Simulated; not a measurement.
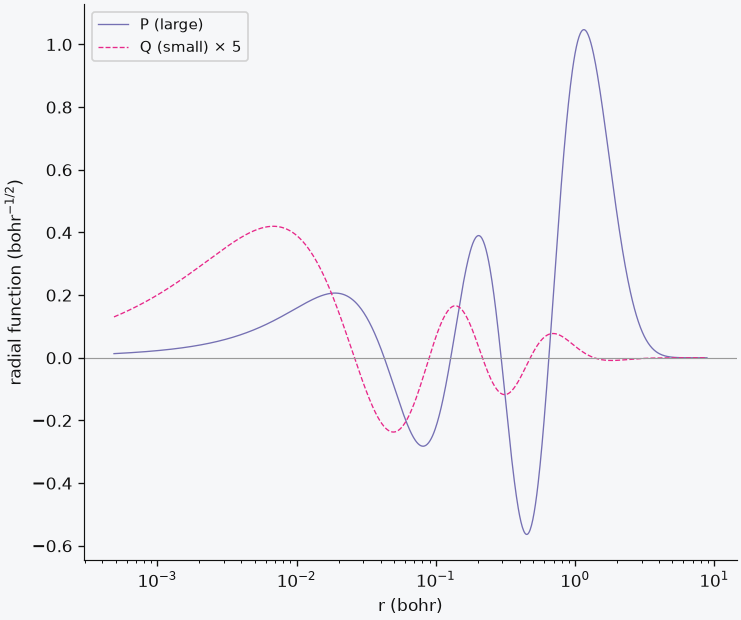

The lawrencium ion Lr³⁺; electrons: [Rn] 5f14. Theory: Dirac Kohn-Sham, BLYP, spin-unpolarised, spherical densities, point nucleus (computed with the in-house radial solver).

The plot shows the large and small radial components of the 6p1/2 spinor.

### Read the plot.

The spinor has κ = 1: the large component has l = 1 and 4 radial nodes (r = 0.0426, 0.128, 0.294 and 0.648 bohr), the small one has l = 0. The small component carries 0.038 % of the norm; ⟨r⟩ = 1.30 bohr and the eigenvalue is −69.8 eV.

The run behind this needed 0.32 s on one thread (processor not recorded).
